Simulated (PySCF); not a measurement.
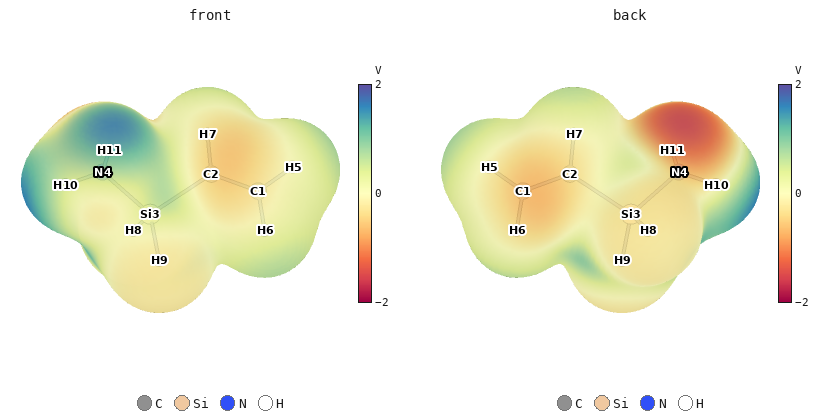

C2H7NSi. The electrostatic potential painted on the density surface at 0.002 e/bohr³, seen from the front and from behind; the colour scale runs from red (negative) to blue (positive).

Geometry: GFN2-xTB.

Computed with PBE0/pcSseg-1, SCF density, gas phase, non-relativistic in PySCF.

```xyz
11

C    -2.0469    0.1838   -0.3585
C    -0.8943    0.3305    0.2731
Si    0.6590   -0.6744   -0.0697
N     1.9620    0.4426    0.1112
H    -2.9231    0.7710   -0.1243
H    -2.1707   -0.5400   -1.1486
H    -0.8328    1.0733    1.0600
H     0.8970   -1.6959    0.9542
H     0.5408   -1.3140   -1.3915
H     2.9052    0.0927    0.0656
H     1.9091    1.3332   -0.3574
```

Which sites attract a positive test charge, and which a negative one?

A positive charge is drawn to the negative regions and a negative charge to the positive ones. The most negative region (about −1.5 V) lies over N4, the most positive (about +1.5 V) over H10 and H11. N4 is a likely acceptor of a hydrogen bond.

How polar is the molecule by this calculation?

Its dipole moment is 1.07 D.

The PBE0/pcSseg-1 NMR shielding run behind this (11 atoms in its input) needed 17 s of wall time on one thread of Intel Xeon Platinum 8259CL, with a peak memory of 0.49 GiB. The host was shared with other jobs, which can slow a run.
